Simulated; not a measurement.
**AlCl2H2O (doublet): density, localisation and related maps**

```xyz
6

Al   -0.0134   -0.7465    0.0208
H     0.7192   -0.1120    2.5992
Cl    1.6683    0.4378   -0.5542
Cl   -1.9834    0.0158   -0.3476
O    -0.0355   -0.2272    1.9767
H    -0.8695   -0.1690    2.4622
```

Not at a stationary point (largest force 1.0 eV/Å).

The calculation used an electronic-structure code, UKS PBE0/def2-SVP.

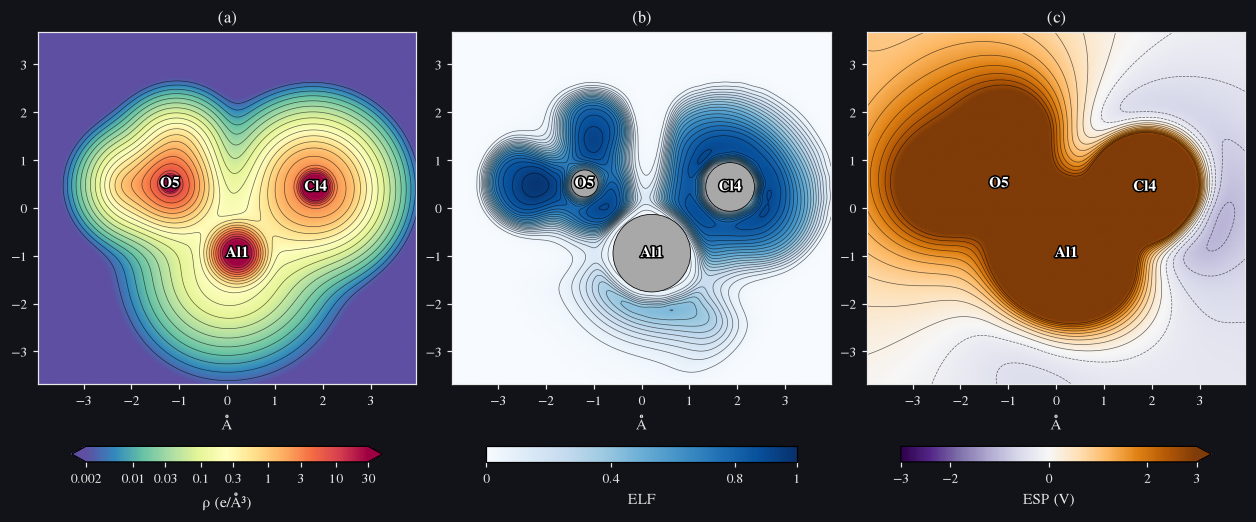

Figure 1. (a) electron density; (b) ELF; (c) molecular electrostatic potential on the plane of atoms Cl4, Al1 and O5. Grey discs cover the atomic cores in the ELF map.

> What does the map show?

Atoms in the plane: Al, Cl and O.
Al–O (2.02 Å): ρ is about 0.37 e/Å³ halfway; the ELF peaks at about 0.90 in the valence shell of O, 0.7 Å from its nucleus, and is about 0.35 at the midpoint.
Al–Cl (2.14 Å): ρ is about 0.65 e/Å³ halfway; the ELF peaks at about 0.90 in the valence shell of Cl, 0.9 Å from its nucleus, and is about 0.80 at the midpoint.
The ELF also peaks beside Cl4, away from the bonds: non-bonding electrons, paired or unpaired.
In this plane, outside the dense part of the molecule, the potential is most negative (−1.1 V) near Cl4.

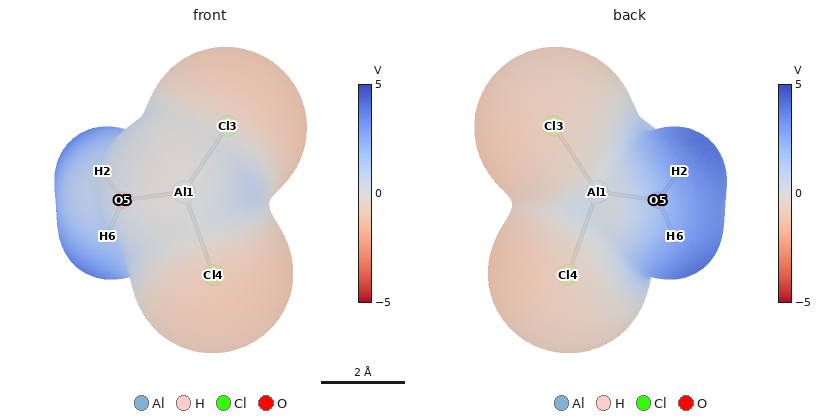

Figure 2. The electrostatic potential painted on the density surface at 0.002 e/bohr³, seen from the front and from behind; red is negative and blue positive.

> Which sites attract a positive test charge, and which a negative one?

A positive charge is drawn to the negative regions and a negative charge to the positive ones. The most negative region (about −1.1 V) lies over Cl3 and Cl4, the most positive (about +4.0 V) over H2.

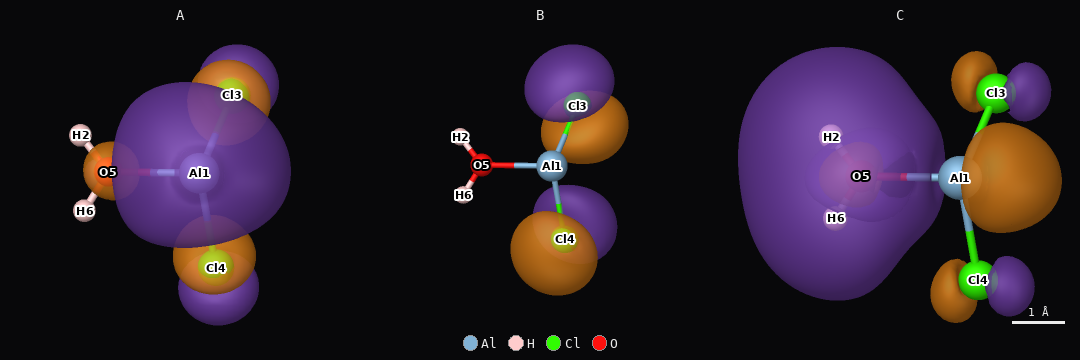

Figure 3. Three frontier orbitals at ±0.08 Å⁻³ᐟ² (orange and purple are the two phases), in no order.

> Which picture is the HOMO−1, the HOMO and the LUMO? All are α orbitals.

B is the HOMO−1 (α) (−8.35 eV). Its weight (Hirshfeld) is mainly on Cl3 (about 50 %) and Cl4 (about 45 %); largely a combination of lone pairs on Cl3 and Cl4. A is the HOMO (α) (−5.23 eV). Its weight (Hirshfeld) is mainly on Al1 (about 70 %), Cl3 (about 10 %) and Cl4 (about 10 %). C is the LUMO (α) (−0.33 eV). Its weight (Hirshfeld) is mainly on H2 (about 30 %), Al1 (about 20 %), H6 (about 20 %) and O5 (about 20 %).

> What is the gap between the highest occupied and lowest empty α orbitals?

4.90 eV between the orbital energies.

Time and hardware: the PBE0/def2-SVP relaxation behind this (6 atoms in its input) took 56 s of wall time on 2 threads of Arm Neoverse V1, with a peak memory of 0.23 GiB. The command was `dft run input.yaml --threads 2 --pin off --max-ram 3072MiB --backend cpu --events-out ev --progress --plain --runs-dir out`. The host was shared with other jobs. The program was a development build.
